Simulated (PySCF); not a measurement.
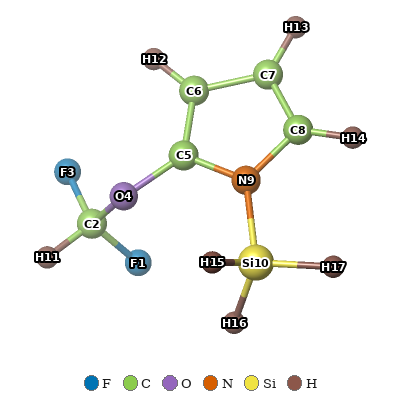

Geometry used (C₅H₇F₂NOSi, SMILES FC(F)Oc1cccn1[SiH3]).

Kohn-Sham orbital energies near the frontier, B3LYP/def2-SVPD (IEF-PCM acetonitrile) with PySCF 2.14.0, at a PBE0-D3(BJ)/def2-SVP geometry (no frequency check); empty levels in grey, levels within 0.03 eV side by side.

Q: Where do the frontier orbitals lie?

A: HOMO at −6.13 eV, LUMO at 0.15 eV, 6.28 eV apart.

Q: How far below the HOMO does the next level lie?

A: 1.05 eV.

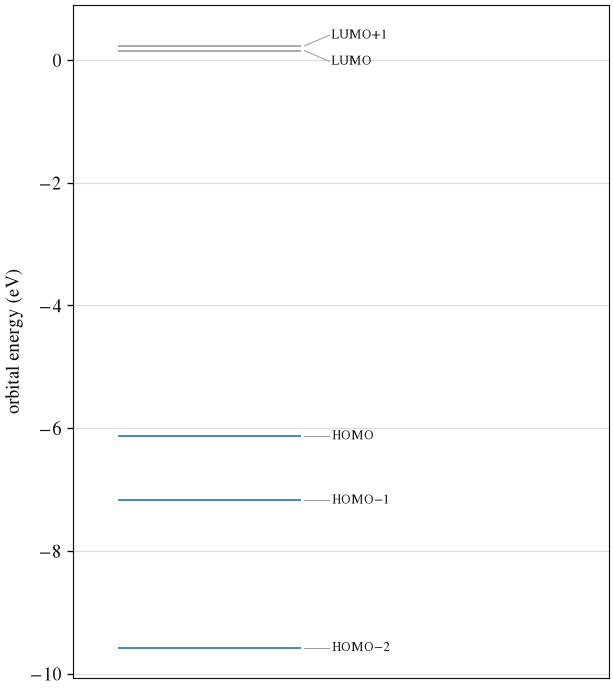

Note: one conformer of a flexible molecule; empty levels above zero depend strongly on the basis.

The TDDFT B3LYP/def2-SVPD run behind this (17 atoms in its input) took 1.9 min of wall time on one thread of Arm Neoverse N1, with a peak memory of 1.2 GiB. The host was shared, so the time is rough.
